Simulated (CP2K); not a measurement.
# Aminocyclopropane: bond lengths and angles

Aminocyclopropane (C₃H₇N), its geometry optimised with PBE in CP2K. Hydrogen atoms carry no label.

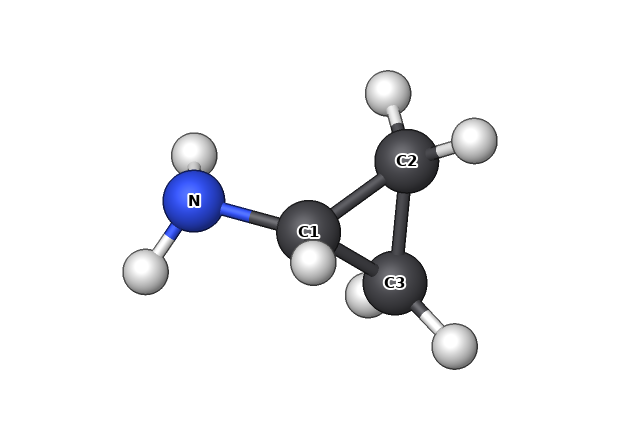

The atoms other than hydrogen don't lie in one plane. Among the bonds without hydrogen the shortest is an N–C bond with 1.449 Å, the longest a C–C bond with 1.521 Å.

```
 bond  length (Å)
 N–C1       1.449
C1–C2       1.502
C1–C3       1.521
C2–C3       1.521
```

| angle | degrees |
| --- | --- |
| N–C1–C2 | 119.5 |
| N–C1–C3 | 123.8 |
| C2–C1–C3 | 60.4 |
| C1–C2–C3 | 60.4 |
| C1–C3–C2 | 59.2 |

Run time: 6.5 min on 2 threads of Arm Neoverse N1, shared host (CP2K, relaxation, PBE, C3H7N, 11 atoms, basis TZV2P-MOLOPT).
